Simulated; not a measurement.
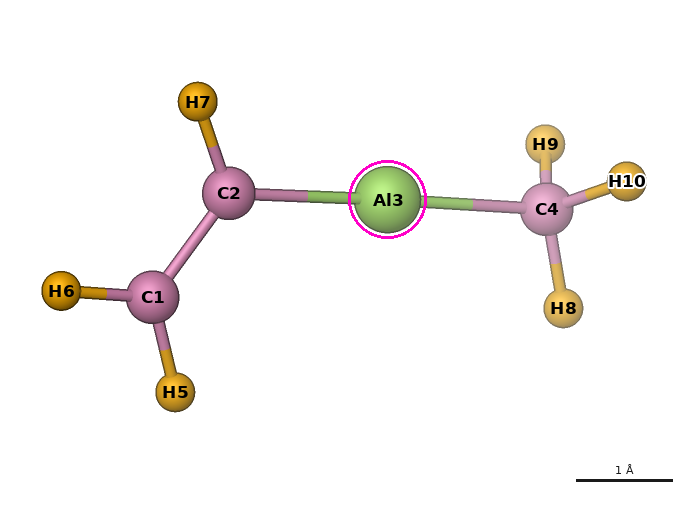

Orthographic view. Depth is shown by fading: the farther an atom, the more it takes the colour of the background. State: charge +1, singlet. Computed geometry: PBE-D4/def2-SVP optimisation. No frequency run is at hand to confirm it as a minimum.

**Name the neighbours of the circled atom.**

The circled atom is Al3; it is bonded to C2, C4.

**Which atom is farthest from the viewer?**

H9, 2.0 Å behind the mean position.

**What is the shortest path along bonds from the circled atom to H5?**

Al3–C2–C1–H5, 3 bonds; through space the two are 3.07 Å apart.

**Of C4 and H10, which is nearer the viewer?**

H10; the bond to C4 points away from the viewer, so it looks shorter than its 1.11 Å.

Run time: the run behind this (10 atoms in its input) needed 16 s of wall time on 2 threads of Intel Xeon Platinum 8259CL. The host was shared, and the program was a development build.
